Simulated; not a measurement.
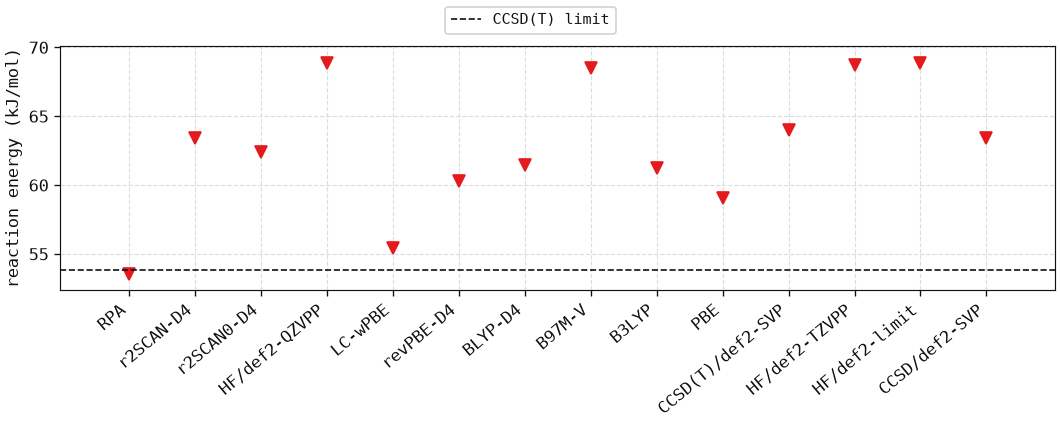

Electronic reaction energy of GeHOCl₂F ([OH][Ge]([F])([Cl])[Cl]) + CH₄ (C) → CH₄ClFGeO ([CH3][Ge]([OH])([F])[Cl]) + HCl (Cl) (SMILES in brackets) at several levels (functionals in def2-TZVPP unless a basis is named), isolated molecules at PBE0-D4 triple-zeta geometries, minima by their frequencies, no zero-point or thermal terms. The line is frozen-core CCSD(T) at the basis limit (MP2 extrapolated from triple and quadruple zeta, plus CCSD(T) less MP2 in a smaller set). RPA holds a correlation term that converges slowly with the basis, so part of the distance to the limit is basis error. No dispersion term is added to LC-wPBE, B3LYP and PBE. The distance of CCSD(T)/def2-SVP and CCSD/def2-SVP to the limit includes basis error.

### What do zero-point energy and temperature add?

Zero-point change −6.5 kJ/mol; at 298.15 K and 1 bar the CCSD(T) limit plus thermal terms gives an enthalpy of reaction of 47.8 and a free energy of 45.8 kJ/mol (harmonic PBE0-D4 modes, ideal gas).

### Give the values.

```
           level  kJ/mol  less CCSD(T) limit
             RPA    53.6                −0.3
       r2SCAN-D4    63.4                 9.6
      r2SCAN0-D4    62.4                 8.6
   HF/def2-QZVPP    68.9                15.0
         LC-wPBE    55.5                 1.6
       revPBE-D4    60.3                 6.4
         BLYP-D4    61.5                 7.6
          B97M-V    68.5                14.7
           B3LYP    61.2                 7.4
             PBE    59.0                 5.2
CCSD(T)/def2-SVP    64.0                10.1
   HF/def2-TZVPP    68.7                14.9
   HF/def2-limit    68.9                15.1
   CCSD/def2-SVP    63.4                 9.6
   CCSD(T) limit    53.8                 0.0
```

Known limits of this run: no scalar relativity up to krypton; outer-core shells are correlated without core-valence functions, which makes the correlated values less sure.
